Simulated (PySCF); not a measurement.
# One shape, several levels: doublet [C2H2Cl2]+

Wanted: a comparison of 4 runs (UHF/STO-3G, UHF/3-21G, UB3LYP/6-31G*, USCS-MP2/6-311+G**) of doublet [C2H2Cl2]+. 

The results are computed with PySCF 2.14.0.

1 further run of the same task is left out (set aside as unsound or not needed).

### Step 1. The structure to begin with

[C2H2Cl2]+ has 6 atoms, charge +1, and is taken as a doublet. As SMILES of the parent species, `Cl/C=C\Cl`. The coordinates come from a PBE0-D4/def2-TZVP relaxation. That shape belongs to the parent species and isn't relaxed for this state.

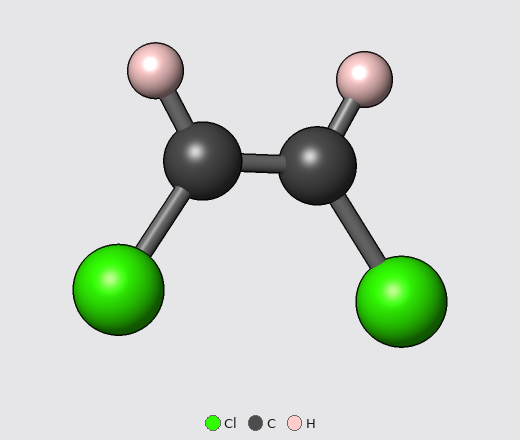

Viewed from a chosen angle; chlorine green, carbon dark grey, hydrogen pink.

### Step 2. A single-point energy at UHF/STO-3G (run 1)

Contents of job.py:

```python
from pyscf import gto

system = gto.M(
    atom='''
Cl     1.351853    -3.542518    -0.846900
C      1.212751    -0.422203    -0.054651
C     -0.898754     0.898867     0.190428
Cl    -3.867740    -0.276864    -0.241072
H      3.028948     0.465080     0.252392
H     -0.827058     2.877637     0.699803
''',
    verbose=3,
    max_memory=1860,
    charge=1,
    spin=1,
    basis='sto-3g',
    unit='bohr',
)

mf = system.UHF()
mf.conv_tol = 1e-10
mf.kernel()
if not mf.converged:
    mf = mf.newton().run(mf.mo_coeff, mf.mo_occ)

etot = mf.e_tot
print('E = %.10f Eh' % etot)
```

On the command line:

```sh
$ OMP_NUM_THREADS=1 python job.py
```

What it wrote:

```text
converged SCF energy = -984.765734059967  <S^2> = 0.75299686  2S+1 = 2.0029946
E = -984.7657340600 Eh
```

Wall time 0.84 s (1 thread of Arm Neoverse V1, shared host); peak memory 0.12 GiB.

### Step 3. The energy at UHF/3-21G (run 2)

Contents of run.py:

```python
from pyscf import gto, scf

mol = gto.M(
    atom='''
Cl     0.715370    -1.874620    -0.448160
C      0.641760    -0.223420    -0.028920
C     -0.475600     0.475660     0.100770
Cl    -2.046720    -0.146510    -0.127570
H      1.602850     0.246110     0.133560
H     -0.437660     1.522780     0.370320
''',
    spin=1,
    max_memory=1860,
    charge=1,
    verbose=3,
    basis='3-21g',
)

myscf = scf.UHF(mol)
myscf.conv_tol = 1e-10
myscf.kernel()
if not myscf.converged:
    myscf = myscf.newton().run(myscf.mo_coeff, myscf.mo_occ)

etot = myscf.e_tot
print('Final energy', etot)
```

On the command line:

```sh
$ OMP_NUM_THREADS=1 python run.py
```

What it wrote:

```text
converged SCF energy = -990.665824428736  <S^2> = 0.75541591  2S+1 = 2.0054086
Final energy -990.665824428736
```

It took 0.81 s on 1 thread of Arm Neoverse V1, shared host; peak memory 0.1 GiB.

Run 3 isn't shown in full; the table further down has it.

### Step 4. A single-point energy at USCS-MP2/6-311+G(d,p) (run 4)

Contents of run.py:

```python
from pyscf import gto, scf, mp

mol = gto.M(
    atom='''
Cl     1.351853    -3.542518    -0.846900
C      1.212751    -0.422203    -0.054651
C     -0.898754     0.898867     0.190428
Cl    -3.867740    -0.276864    -0.241072
H      3.028948     0.465080     0.252392
H     -0.827058     2.877637     0.699803
''',
    spin=1,
    unit='bohr',
    basis='6-311+g**',
    charge=1,
    verbose=3,
    max_memory=1860,
)

mf = scf.UHF(mol)
mf.conv_tol = 1e-10
mf.kernel()
if not mf.converged:
    mf = mf.newton().run(mf.mo_coeff, mf.mo_occ)

pt = mp.MP2(mf, frozen=12).run()
energy = mf.e_tot + 1.2 * pt.e_corr_os + pt.e_corr_ss / 3
print('E(%s) = %.9f' % ('SCS-MP2', energy))
```

On the command line:

```sh
$ OMP_NUM_THREADS=1 python run.py
```

What it wrote:

```text
converged SCF energy = -995.570937991458  <S^2> = 0.75883654  2S+1 = 2.0088171
E(UMP2) = -996.100136367883  E_corr = -0.52919837642501
E(SCS-UMP2) = -996.086238729333  E_corr = -0.515300737875244
E(SCS-MP2) = -996.086238729
```

Run time: 7.8 s. Hardware: 1 thread of Arm Neoverse V1, shared host; peak memory 0.36 GiB.

### Step 5. The series

```
run                                level  integration grid  frozen core orbitals  energy (Eh)  HOMO energy (eV)  LUMO energy (eV)   ⟨S²⟩  wall time
  1                           UHF/STO-3G                 –                     –  -984.765734            -17.36             -7.54  0.753     0.84 s
  2                            UHF/3-21G                 –                     –  -990.665824            -17.82             -8.49  0.755     0.81 s
  3  UB3LYP/6-31G* (spherical functions)                 5                     –  -997.421329            -14.30            -11.96  0.752       23 s
  4                   USCS-MP2/6-311+G**                 –                    12  -996.086239            -17.64             -7.89  0.759      7.8 s
```

### Step 6. What came out

```
                                                         quantity          value
                                              run 4: total energy  -996.08624 Eh
run 4: HOMO energy (Hartree–Fock orbitals) (highest over α and β)      -17.64 eV
 run 4: LUMO energy (Hartree–Fock orbitals) (lowest over α and β)       -7.89 eV
              run 4: correlation energy (12 core orbitals frozen)     -515.3 mEh
                         run 4: ⟨S²⟩ of the reference determinant          0.759
```

What this shows: In run 1 the basis is minimal, so the values are rough. All runs together took 32 s, the longest 23 s.
